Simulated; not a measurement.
# SiTe2 monolayer (2H) under biaxial strain in the plane of the sheet, part 2 of 3

Wanted: the shifts of the zone-centre modes of SiTe2 monolayer (2H) with strain.

DFT PBE, scalar-relativistic, plane waves, PAW; PAW set soft_1.

So far: Set-up; Relaxation.

### 3. Tight relaxation

Phonons need small forces and stress, so the relaxation is finished with tight tolerances on 15×15×1 k points.

input.yaml reads:

```yaml
crystal:
  lattice:
    - [3.5834432558, 0.0, 0.0]
    - [-1.7917216279, 3.1033528925, 0.0]
    - [0.0, 0.0, 31.0]
  atoms:
    - { symbol: Si, position: [0.3333333333, 0.6666666667, 0.3225806452] }
    - { symbol: Te, position: [0.6666666667, 0.3333333333, 0.3838028986] }
    - { symbol: Te, position: [0.6666666667, 0.3333333333, 0.2613583917] }
  periodic: [true, true, false]
kpoints:
  mp_grid: { grid: [15, 15, 1] }
hamiltonian:
  xc: pbe
  pseudopotentials: { kind: paw, paw: { folder: soft_1 } }
scf:
  occupations: { method: methfessel_paxton, width: 0.2 }
output:
  forces: true
  stress: true
  eigenvalues: true
relax:
  adjacent_minimum: "off"
  f_tol: 0.001
  max_steps: 60
  cell: { stress_2d_tol: 0.002 }
```

On the command line:

```
dft run input.yaml --threads 4 --pin off --max-ram 16384MiB --backend cpu --events-out ev --progress --plain --runs-dir out
```

Numbers of over 12 decimals in the logs are rounded to 6 here.

Output:

```text
[...]
Crystal: 3 atoms, lattice volume = 344.741 Å³
Basis set: ecut = 420 eV, 6625 PW (Γ), exchange–correlation on 48×48×432 points (8 copies of the dense FFT grid, shifted against one another)
Bands: 22, of which v1, the nominal top of the filled ones, is band 18 counted from 1 (17 counted from 0)
Symmetry: 12 space group operations
[...]
° read free of the cell's end (the report's vacuum.weakly_bound_levels)
--- Relaxed structure (5 steps of the walk, 5 accepted, 1 SCFs on fresh bases) ---
[...]
cell:  # Å, volume = 343.7028 Å³
    - [3.578041, 0, 0]
    - [-1.789021, 3.098675, 0]
    - [0, 0, 31.0]
  atoms:
    - { symbol: Si, position: [0.333333, 0.666667, 0.322581] }
    - { symbol: Te, position: [0.666667, 0.333333, 0.383986] }
    - { symbol: Te, position: [0.666667, 0.333333, 0.261175] }
[key lines of the parts left out:]
SCF converged after 8 iterations
Free energy (F): -14595.034107 eV
Fermi energy:    -4.843228 eV
P = ½ c Tr σ = 0.0002 N/m
```

It took 28 s on 4 threads of Arm Neoverse V2, shared host; peak memory 0.68 GiB; 1.8 min of CPU time.

Step by step:

| step | energy less that of the first step (eV) | largest force component (eV/Å) | volume (Å³) |
| --- | --- | --- | --- |
| 1 | 0.0000 | 0.0212 | 344.74 |
| 2 | -0.0002 | 0.0167 | 343.72 |
| 3 | -0.0002 | 0.0021 | 343.79 |
| 4 | -0.0002 | 0.0005 | 343.68 |
| 5 | -0.0002 | 0.0000 | 343.70 |
| 6* | -0.0002 | 0.0000 | 343.70 |

Relaxation steps marked * repeat the geometry before them on a plane-wave basis chosen anew for their cell, so energy and pressure can jump there.

The run keeps the 12 symmetry operations that it works with, so distortions that break them were not tested.

```
cell as run  before  after  change
      a (Å)   3.583  3.578  -0.2 %
      b (Å)   3.583  3.578  -0.2 %
```

The relaxed structure:

```xyz
3
Lattice="3.5780 0.0000 0.0000 -1.7890 3.0987 0.0000 0.0000 0.0000 31.0000" Properties=species:S:1:pos:R:3
Si    0.0000    2.0658   10.0000
Te    1.7890    1.0329   11.9036
Te    1.7890    1.0329    8.0964
```

This step gave:

- area per atom: 3.696 Å²

The largest force component left is 0.021 meV/Å, within the tolerances set.

### 4. Modes at rest

The force constants come from the linear response of the density to a displacement.

The modes at rest are the reference of the series.

input.yaml, the sections that differ from step 3:

```yaml
crystal:
  lattice:
    - [3.57804124, 0.0, 0.0]
    - [-1.78902062, 3.0986746096, 0.0]
    - [0.0, 0.0, 31.0]
  atoms:
    - { symbol: Si, position: [0.3333333333, 0.6666666667, 0.3225806452] }
    - { symbol: Te, position: [0.6666666667, 0.3333333333, 0.3839858092] }
    - { symbol: Te, position: [0.6666666667, 0.3333333333, 0.2611754812] }
  periodic: [true, true, false]
output:
  eigenvalues: true
phonons:
  method: dfpt
# kpoints, hamiltonian, scf: as in step 3
# relax: removed
```

Output:

```text
Warning: crystal.symmetry: narrowed to the stabiliser of the run's FFT grids — unitary ops 12 → 6. A phonons.method: dfpt run fills in the rows of the dynamical matrix that it does not solve by its symmetry operations, which is exact only for operations that map its FFT grids onto themselves: filled in by any other, the frequencies could depend on the order in which like atoms are typed, or, by more than the grids' own error, on where the crystal sits among the grids' points. Excluded: 6 operations. The run can therefore solve more perturbations, solve them on more k-points, or both, and cost more. [rest of the remark cut]
[...]
Crystal: 3 atoms, lattice volume = 343.703 Å³
Basis set: ecut = 420 eV, 6601 PW (Γ), exchange–correlation on 48×48×432 points (8 copies of the dense FFT grid, shifted against one another)
Bands: 22, of which v1, the nominal top of the filled ones, is band 18 counted from 1 (17 counted from 0)
Symmetry: 12 space group operations
k-points: 64 of 225 (irreducible under 2 space group operations, time reversal used)
[...]
SCF iter   9: F=-14595.034107 eV  HF=-14595.034107 eV  |F-HF|=8.75e-10  |Δ(HF+E_count)|=   2.31e-9  S|Δr|=    0.00e0  Δρ=5.43e-8  dr2=5.68e-12  ethr=1.00e-12  ⟨swp⟩=15.6  Hψ=13961  notcnv=0
SCF 1 converged in 9 iterations: F = -14595.034107 eV  dr2 = 5.68e-12
[...]
DFPT response loops at Γ: preconditioner auto → none (partly filled bands, converged f_vac=0.735); β = 0.50; Broyden in place of MSR1
SCF converged after 9 iterations
[...]
Free energy (F): -14595.034107 eV
[...]
Internal energy: -14595.031854 eV  (E = F + TS)
E sigma→0 (E₀):  -14595.033544 eV
Entropy (-TS):   -0.002253 eV (-0.751 meV/atom)
Fermi energy:    -4.843228 eV
[...]
--- Band table (eV; the first three rows and the last of 64) ---
  k-point 0: bands = [... 14 lower, -4.3059, -4.3059, -3.6383, -3.1487, -3.1487, -1.2932, -1.2932, -0.8375]
  k-point 1: bands = [... 14 lower, -5.0615, -4.4728, -3.6734, -3.3104, -3.2606, -1.4931 (-1.4931°), -1.1419, -0.6999]
  k-point 2: bands = [... 14 lower, -6.2684, -4.8625, -4.7742, -3.5490, -3.1710, -1.9085, -0.8392, -0.4659]
  k-point 63: bands = [... 14 lower, -8.8096, -8.2861, -6.6653, -5.8084, -4.7582, -2.6559, -0.7890, -0.6155]
  ° read free of the cell's end (the report's vacuum.weakly_bound_levels)
--- Phonons (Γ-DFPT): 6 representative perturbations + reference, on 64 of 225 k-points (Σ response iterations 22) ---
  ASR residual: 3.574e-5 → 0.000e0 eV/Å²; symmetrization residual: 8.362e-6 eV/Å²
  The last average, over the group as it would stand without the narrowing to the FFT grids, took up to 4.150e-6 eV/Å² of the zone centre's force constants
  ASR residual per site (eV/Å²): 2.38e-5 3.57e-5 2.43e-5
  Γ frequencies (cm⁻¹): 0.00 0.00 0.00 51.91 51.91 110.27 147.20 147.20 154.03
  non-analytic LO–TO correction: not included (Born effective charges unavailable; polar crystals: no LO–TO splitting at Γ)
```

It took 70 s on 4 threads; peak memory 1.8 GiB; 4.5 min of CPU time.

In the SCF lines HF is the Harris–Foulkes energy and dr2 the Hartree energy of the density residual, in eV; the loop may stop once dr2 is under the threshold and the program's other checks hold. Hψ counts applications of the Hamiltonian.

This step gave:

```
sum-rule residual before enforcement                    : 3.57e-5 eV/Å²
point group                                             : -6m2
highest optical mode at the zone centre (no LO-TO term) : 154.0 cm⁻¹
lowest optical zone-centre mode                         : 51.91 cm⁻¹
```

Patterns of degenerate modes are one choice out of their space. Modes at Γ, with each element's share of the kinetic energy:

| mode | frequency (cm⁻¹) | symmetry | Si % | Te % |
| --- | --- | --- | --- | --- |
| 1 | 0.0 | acoustic | 10 | 90 |
| 2 | 0.0 | acoustic | 10 | 90 |
| 3 | 0.0 | acoustic | 10 | 90 |
| 4 | 51.9 | E'' | 0 | 100 |
| 5 | 51.9 | E'' | 0 | 100 |
| 6 | 110.3 | A1' | 0 | 100 |
| 7 | 147.2 | E' | 90 | 10 |
| 8 | 147.2 | E' | 90 | 10 |
| 9 | 154.0 | A2'' | 90 | 10 |

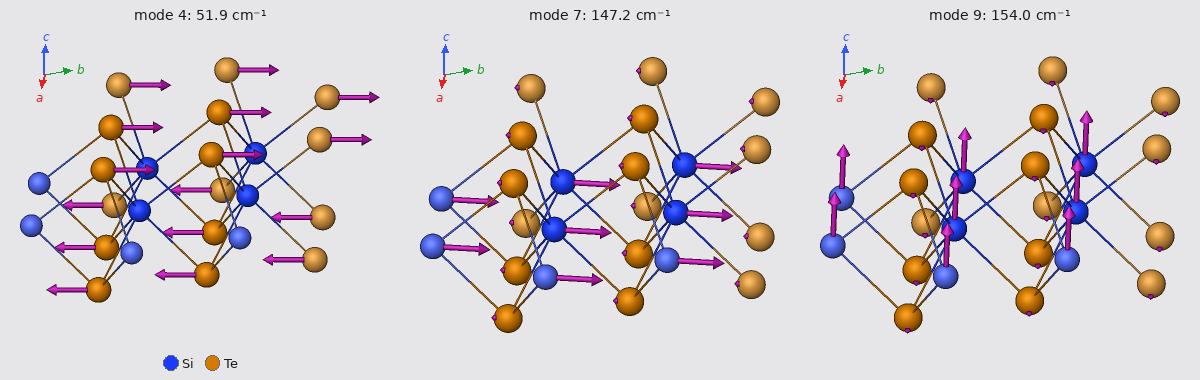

Displacement patterns of modes 4, 7 and 9 at Γ; arrows are exaggerated. 2×2×1 cells are drawn. Some periodic images of atoms are drawn too.

Before it was imposed, the acoustic sum rule was missed by 3.6e-5 eV/Å². Small misses are needed for a sound result but don't prove that mesh and cutoff are converged. The lowest optical mode is real, 51.9 cm⁻¹.

### 5. A member of the series: biaxial strain of +5 % in the plane of the sheet

The cell takes a biaxial strain of +5 % in the plane of the sheet. The cell is held, and the atoms relax in it.

input.yaml, the sections that differ from step 4:

```yaml
crystal:
  lattice:
    - [3.756943302, 0.0, 0.0]
    - [-1.878471651, 3.2536083401, 0.0]
    - [0.0, 0.0, 31.0]
  atoms:
    - { symbol: Si, position: [0.3333333333, 0.6666666667, 0.3225806452] }
    - { symbol: Te, position: [0.6666666667, 0.3333333333, 0.3821093314] }
    - { symbol: Te, position: [0.6666666667, 0.3333333333, 0.263051959] }
  periodic: [true, true, false]
output:
  forces: true
  stress: true
  eigenvalues: true
relax:
  adjacent_minimum: "off"
  f_tol: 0.001
  max_steps: 60
# kpoints, hamiltonian, scf: as in step 4
# phonons: removed
```

Output:

```text
[...]
--- Relaxed structure (5 steps of the walk, 5 accepted, 0 SCFs on fresh bases) ---
  F+E_penalty+E_count = -14594.92545939 eV   max|allowed force component| = 5.178e-5 eV/Å
  cell:  # Å, volume = 378.9323 Å³
    - [3.756943, 0.0, 0.0]
    - [-1.878472, 3.253608, 0.0]
    - [0.0, 0.0, 31.0]
  atoms:
    - { symbol: Si, position: [0.333333, 0.666667, 0.3225806452] }
    - { symbol: Te, position: [0.666667, 0.333333, 0.381519] }
    - { symbol: Te, position: [0.666667, 0.333333, 0.263642] }
[key lines of the parts left out:]
SCF converged after 2 iterations
Free energy (F): -14594.925459 eV
Fermi energy:    -5.160979 eV
P = ½ c Tr σ = -2.4595 N/m
```

Elapsed: 22 s, on 4 threads; peak memory 0.72 GiB; 85 s of CPU time.

Relaxation path:

```csv
step,energy less that of the first step (eV),largest force component (eV/Å)
1,0.0000,0.1022
2,-0.0013,0.0668
3,-0.0019,0.0071
4,-0.0020,0.0001
5,-0.0020,0.0001
```

The run keeps the 12 symmetry operations that it works with, so distortions that break them were not tested.

The atoms that moved most (Å):

```csv
atom,dx,dy,dz,length
Te2,0.000,0.000,-0.018,0.018
Te3,0.000,0.000,0.018,0.018
```

Final coordinates:

```
Si Te
1.0
     3.75694    0.00000    0.00000
    -1.87847    3.25361    0.00000
     0.00000    0.00000   31.00000
Si Te
1 2
Direct
  0.33333 0.66667 0.32258
  0.66667 0.33333 0.38152
  0.66667 0.33333 0.26364
```

Numbers from this step:

```
area per atom : 4.075 Å²
```

The largest force component left is 0.052 meV/Å.

### 6. Modes of this member: biaxial strain of +5 % in the plane of the sheet

The zone-centre modes follow for biaxial strain of +5 % in the plane of the sheet.

input.yaml, the sections that differ from step 5:

```yaml
crystal:
  lattice:
    - [3.756943302, 0.0, 0.0]
    - [-1.878471651, 3.2536083401, 0.0]
    - [0.0, 0.0, 31.0]
  atoms:
    - { symbol: Si, position: [0.3333333333, 0.6666666667, 0.3225806452] }
    - { symbol: Te, position: [0.6666666667, 0.3333333333, 0.3815189933] }
    - { symbol: Te, position: [0.6666666667, 0.3333333333, 0.2636422971] }
  periodic: [true, true, false]
output:
  eigenvalues: true
phonons:
  method: dfpt
# kpoints, hamiltonian, scf: as in step 5
# relax: removed
```

Output:

```text
[...]
Crystal: 3 atoms, lattice volume = 378.932 Å³
Basis set: ecut = 420 eV, 7423 PW (Γ), exchange–correlation on 54×54×432 points (8 copies of the dense FFT grid, shifted against one another)
Bands: 22, of which v1, the nominal top of the filled ones, is band 18 counted from 1 (17 counted from 0)
Symmetry: 12 space group operations
k-points: 64 of 225 (irreducible under 2 space group operations, time reversal used)
[...]
SCF iter  11: F=-14594.925459 eV  HF=-14594.925459 eV  |F-HF|=8.37e-11  |Δ(HF+E_count)|=  8.71e-10  S|Δr|=    0.00e0  Δρ=1.77e-8  dr2=2.64e-12  ethr=1.00e-12  ⟨swp⟩=15.5  Hψ=10865  notcnv=0
SCF 1 converged in 11 iterations: F = -14594.925459 eV  dr2 = 2.64e-12
[...]
SCF converged after 11 iterations
[...]
Free energy (F): -14594.925459 eV
[...]
Internal energy: -14594.919078 eV  (E = F + TS)
E sigma→0 (E₀):  -14594.923864 eV
Entropy (-TS):   -0.006382 eV (-2.127 meV/atom)
Fermi energy:    -5.160976 eV
Step filling:    the computed levels leave a gap of 0.0000 eV = 0.0 smearing widths at the electron count; against every level under it full and every level over it empty, smearing changes F+E_penalty+E_count by -6.809 meV and its σ→0 estimate by -5.214 meV
[...]
--- Band table (eV; the first three rows and the last of 64) ---
  k-point 0: bands = [... 14 lower, -5.2942, -5.2942, -4.1843, -3.9750, -3.9750, -2.1414, -2.1414, -1.2583]
  k-point 1: bands = [... 14 lower, -5.9485, -5.4257, -4.4122, -4.0591, -3.7842, -2.2421, -2.0003, -1.0372]
  k-point 2: bands = [... 14 lower, -6.9913, -5.7421, -5.3166, -4.2800, -3.6231, -2.3142, -1.6828, -0.7537]
  k-point 63: bands = [... 14 lower, -8.8233, -8.5076, -6.7457, -5.6605, -4.7899, -2.6877, -1.0220, -0.9788]
[...]
ASR residual: 4.818e-5 → 0.000e0 eV/Å²; symmetrization residual: 1.237e-5 eV/Å²
[...]
ASR residual per site (eV/Å²): 4.82e-5 2.87e-5 2.29e-5
  Γ frequencies (cm⁻¹): -63.73 -63.73 0.00 0.00 0.00 115.73 144.31 159.45 159.45
[...]
```

The job ended after 92 s (4 threads; peak memory 2 GiB).

This step gave:

| Item | Value |
| --- | --- |
| sum-rule residual before enforcement | 4.82e-5 eV/Å² |
| highest optical mode at the zone centre (no LO-TO term) | 159.4 cm⁻¹ |
| lowest optical zone-centre mode | -63.73 cm⁻¹ |

Patterns of degenerate modes are one choice out of their space. The modes at Γ (shares of kinetic energy by element, %) (negative means imaginary):

| mode | frequency (cm⁻¹) | symmetry | Si % | Te % |
| --- | --- | --- | --- | --- |
| 1 | -63.7 | E'' | 0 | 100 |
| 2 | -63.7 | E'' | 0 | 100 |
| 3 | 0.0 | acoustic | 10 | 90 |
| 4 | 0.0 | acoustic | 10 | 90 |
| 5 | 0.0 | acoustic | 10 | 90 |
| 6 | 115.7 | A1' | 0 | 100 |
| 7 | 144.3 | A2'' | 90 | 10 |
| 8 | 159.4 | E' | 90 | 10 |
| 9 | 159.4 | E' | 90 | 10 |

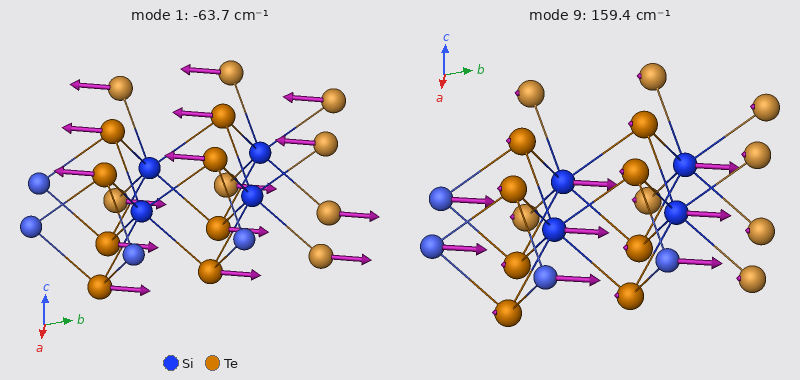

Displacement patterns of modes 1 and 9 at Γ; arrows are exaggerated. 2×2×1 cells are drawn. Some periodic images of atoms are drawn too.

The lowest optical mode is imaginary, 63.7i cm⁻¹, so the energy falls along it, and the highest lies at 159.4 cm⁻¹.

Between step 4 and this run (strain 5 %) the value for the highest optical mode at the zone centre (no LO-TO term) moves from 154 cm⁻¹ to 159 cm⁻¹ (+4 %).

(Part 2 of 3 ends here.)

[Logs are printed without paths, hosts, clocks, repeated set-up lines and the standing remarks that a program may print on its own settings, such as how far it seeks lower states.]

[Hosts, paths, dates, database ids (printed as entryN), source tags and the programs' standing remarks are cut or masked in the printed files.]
